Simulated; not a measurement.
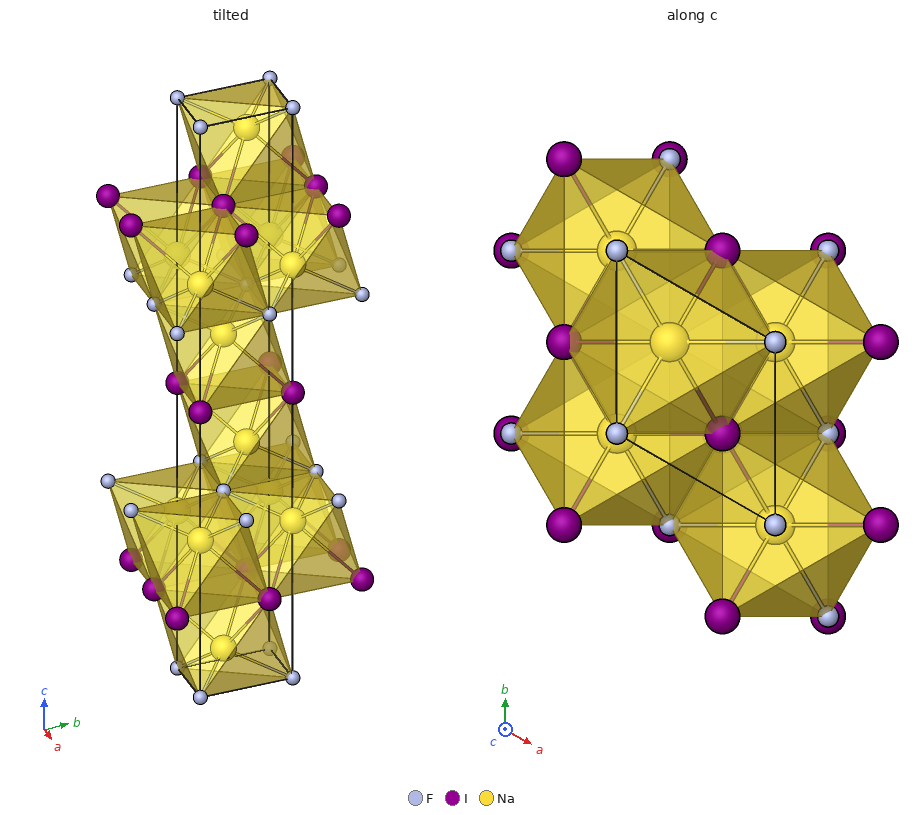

Drawn in the polyhedral manner and seen slightly off an axis and along the c axis. The conventional unit cell is outlined; an atom on or near a face, edge or corner is repeated at each equivalent position. Some atoms of the next cells are drawn as well.

Na2IF, space group R-3m (No. 166), a = 3.814 Å, b = 3.814 Å, c = 18.355 Å, α = 90.00°, β = 90.00°, γ = 120.00°. Provenance: a structure type filled with these elements by a generator (whether the compound takes this form wasn't checked). The cell was then strained or its atoms displaced on purpose. The program was used for an electronic-structure calculation on it.

This one geometry was computed with an electronic-structure code (DFT, plane waves, PAW) at three levels of theory: HSE06, r2SCAN and PBE. It was relaxed with r2SCAN and then strained.

How does the band gap change with the level of theory?

PBE: a gap of 1.78 eV, direct; r2SCAN: a gap of 2.33 eV, direct; HSE06: a gap of 2.82 eV, direct.

Collect the results in a table.

| level | cutoff (eV) | k-mesh of the run's cell | gap (eV) | pressure (GPa) |
| --- | --- | --- | --- | --- |
| HSE06 | 420 | 6×6×6 | 2.82 | 5.2 |
| r2SCAN | 500 | 8×8×8 | 2.33 | 4.9 |
| PBE | 420 | 8×8×8 | 1.78 | 6.1 |

Gaps are taken on the k-mesh, the band path or extra points of each run.

Wall time of the runs with 4 atoms in the input: PBE single point, 2.5 s; r2SCAN single point, 5.5 s; HSE06 single point, 2 min. They ran on 4 threads (processor not recorded). This isn't a like-for-like benchmark. The program was a development build.
